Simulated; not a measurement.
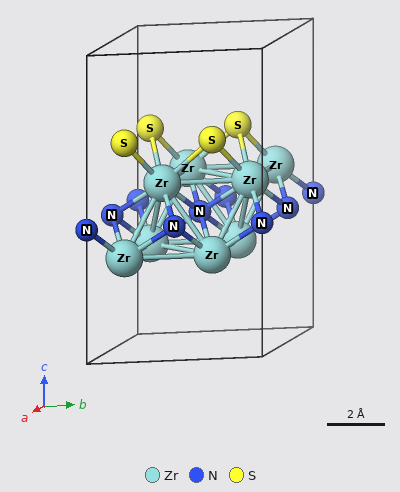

**Figure 1.** The structure (ball-and-stick view of the 2 × 2 repeat of the cell, with the vacuum cut short, seen slightly off an axis). An atom can appear more than once, as a periodic image. Near neighbours in the periodic cell (some may lie outside the picture): Zr has 3 N at 2.24 Å, 3 S at 2.50 Å and 9 Zr at 3.11 to 3.22 Å; Zr has 3 N at 2.24 Å and 9 Zr at 3.11 to 3.22 Å; N has 6 Zr at 2.24 Å; S has 3 Zr at 2.50 Å.

## Single-point calculation of Zr2SN

- system: Zr2SN (slab, 4 atoms in the cell)
- method: DFT, PBE, dispersion d3bj, plane waves, PAW, PAW set soft_1

### Input
```yaml
crystal:
  lattice:
    - [3.2174032546, 0.0, 0.0]
    - [-1.6087016273, 2.7863529527, 0.0]
    - [0.0, 0.0, 17.9955028745]
  atoms:
    - { symbol: Zr, position: [0.3333333333, 0.6666666667, 0.360951451] }
    - { symbol: Zr, position: [0.6666666667, 0.3333333333, 0.2222777562] }
    - { symbol: "N", position: [0.0, 0.0, 0.2916146036] }
    - { symbol: S, position: [0.6666666667, 1.3333333333, 0.4538023393], spin: 2.0 }
basis:
  ecutwfc: 420
kpoints:
  mp_grid: { grid: [9, 9, 1] }
hamiltonian:
  xc: pbe
  pseudopotentials: { kind: paw, paw: { folder: soft_1 } }
  dispersion: d3bj
scf:
  occupations: { method: gaussian, width: 0.1 }
  max_iter: 75
output:
  forces: true
  eigenvalues: true
magnetization:
  spin_polarized: true
efield:
  axis: 3
  dipole_correction: true
  ramp_width: 0.04
accuracy: [1, 2]
```

Command:
```bash
dft run input.yaml --threads 1 --pin off --max-ram 3072MiB --backend cpu --events-out ev --progress --plain --runs-dir out
```

### Log
```
Error: YAML parse error: error: line 31 column 11: expected string scalar
  --> <input>:31:11
   |
29 |   dipole_correction: true
30 |   ramp_width: 0.04
31 | accuracy: [1, 2]
   |           ^ expected string scalar
```

### Outcome

```json
{"quantity": "outcome", "value": "refused by the program"}
{"quantity": "hardware", "value": "1 thread of Intel Xeon (Granite Rapids), 32 GiB of memory available, shared host"}
```

### Diagnosis

The input was spoiled on purpose: a value of the wrong type (`accuracy`). The program refused the input: “YAML parse error: error: line 31 column 11: expected string scalar --> <input>:31:11 | 29 | dipole_correction: true 30 | ramp_width: 0.04 31 | accuracy: [1, 2] | ^ expected string scalar”

Run time: the run behind this (4 atoms in its input) lasted 0.02 s of wall time on one thread of Intel Xeon 6975P-C (Granite Rapids). The machine was shared, and the program was a development build.
